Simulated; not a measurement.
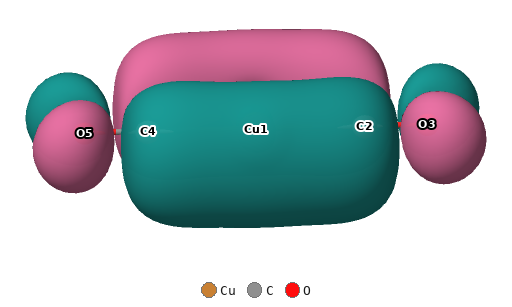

Figure 1: C2CuO2 (charge +1). The LUMO at ±0.06 Å⁻³ᐟ² (teal and pink are the two phases), seen from one side.

Geometry: B3LYP-D4/def2-SVP.

All numbers below come from RKS PBE0-D4/def2-TZVP.

```yaml
atoms:
  - { symbol: Cu, position_ang: [0.0008, 0.0020, 0.0000] }
  - { symbol: C, position_ang: [0.0018, 0.0116, 1.9328] }
  - { symbol: O, position_ang: [0.0020, 0.0166, 3.0528] }
  - { symbol: C, position_ang: [-0.0016, -0.0109, -1.9328] }
  - { symbol: O, position_ang: [-0.0031, -0.0192, -3.0528] }
```

Describe this orbital and give its energy.

It lies mainly on C2 (about 25 %), C4 (about 25 %), Cu1 (about 25 %), O3 (about 15 %) and O5 (about 15 %); it is ungerade (odd under inversion). It is one of a degenerate set, so its orientation is arbitrary. Its energy is −7.79 eV.

Run time: the PBE0-D4/def2-TZVP single point behind this (5 atoms in its input) took 1.7 s of wall time on 4 threads of Arm Neoverse V1. The host was shared, so the time is rough. The program was a development build.
